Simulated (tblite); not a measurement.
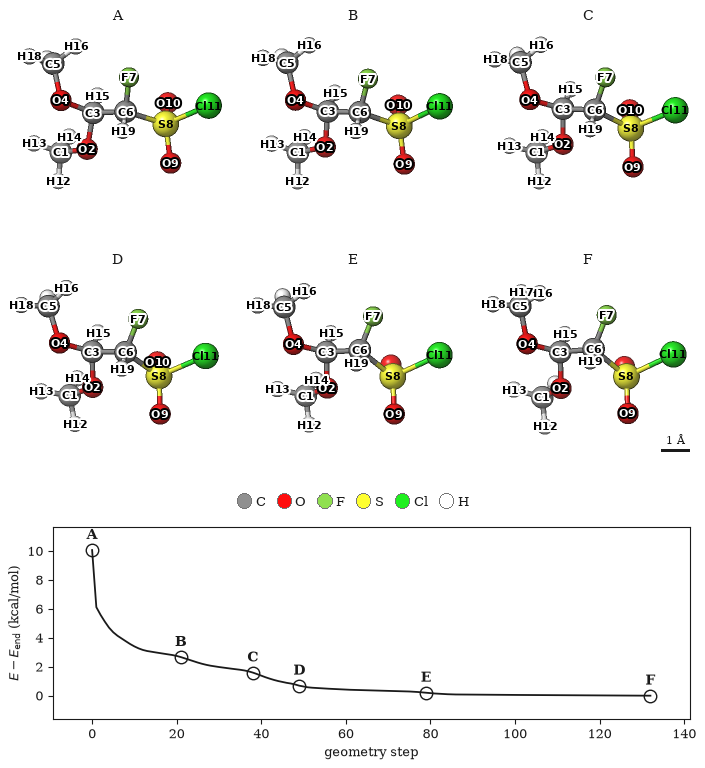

Frames of a relaxation of C₄H₈ClFO₄S, marked on the history of the run. The picture is a ball-and-stick view, seen at a tilt.

Method: GFN2-xTB geometry optimisation, gas phase in tblite. 

Question: Describe the path.

Answer: The atom that moves furthest after the best rigid fit is O10 (0.92 Å). Largest moves by element: O 0.92 Å, H 0.68 Å, Cl 0.60 Å, F 0.58 Å, S 0.48 Å, C 0.44 Å. Among the contacts that change: O2–S8 3.071 → 2.462 Å, C6–S8 1.788 → 1.858 Å, C3–O4 1.448 → 1.392 Å, O2–C3 1.423 → 1.386 Å. Among the angles between lasting bonds that change: C3–C6–S8 109.3° → 100.0°, O2–C3–C6 109.7° → 101.6°, C6–S8–Cl11 106.4° → 99.2°. Among other motions, groups turn about C3–C6 by about 25°. Over 132 geometry steps the energy falls by 10.1 kcal/mol. From step 0 to 21: O10 moves most (0.20 Å), energy −7.40 kcal/mol. From step 21 to 38: Cl11 moves most (0.27 Å), energy −1.07 kcal/mol. From step 38 to 49: O10 moves most (0.32 Å), energy −0.91 kcal/mol. From step 49 to 79: F7 moves most (0.21 Å), energy −0.49 kcal/mol. From step 79 to 132: H17 moves most (0.24 Å), energy −0.20 kcal/mol.

```
step  E − E(0), kcal/mol
   0                0.00
   1               -3.95
   2               -4.48
   3               -4.95
   4               -5.37
   5               -5.69
   6               -5.93
   7               -6.12
   8               -6.31
   9               -6.50
  10               -6.66
  16               -7.13
  23               -7.60
  29               -8.05
  36               -8.33
  42               -8.89
  49               -9.38
  55               -9.58
  61               -9.66
  68               -9.72
  74               -9.77
  81               -9.92
  87               -9.99
  93              -10.00
 100              -10.02
 106              -10.04
 113              -10.05
 119              -10.05
 126              -10.06
 132              -10.07
```

The GFN2-xTB geometry optimisation behind this (19 atoms in its input) took 1.4 s of wall time on one thread of Arm Neoverse V1, with a peak memory of 0.18 GiB. The host was shared with other jobs.
